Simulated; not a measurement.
```xyz
4
charge -1, multiplicity 1
F    -0.6000   -0.6857   -0.3377
C    -0.5226    0.5938    0.3503
F    -1.6844    1.2731   -0.2022
H     0.2803    1.0806   -0.2614
```

Work out the structure from the coordinates.

The species is CHF₂⁻. This geometry has Cs symmetry. Coordination: 1 C trigonal pyramidal.

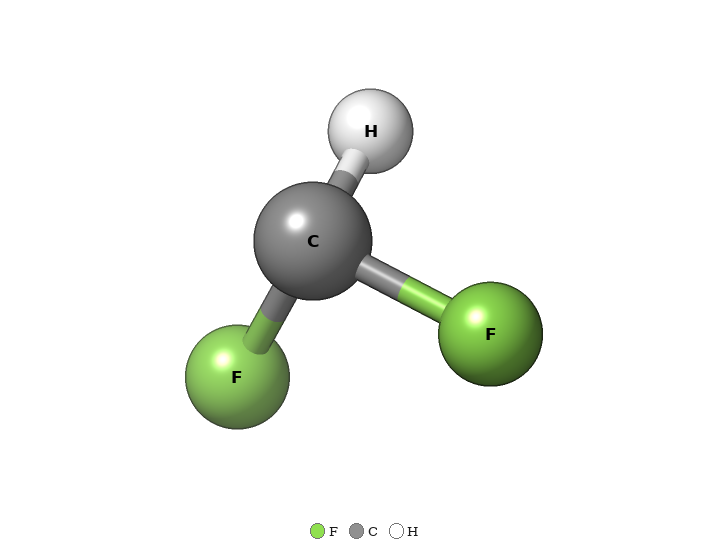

Simulated data, not a measurement (program: the program).

Time and hardware: the B3LYP-D4/def2-TZVPPD run behind this (4 atoms in its input) took 0.95 s of wall time on 2 threads of AMD EPYC 7B13. The host was shared, so the time is rough. The program was a development build.
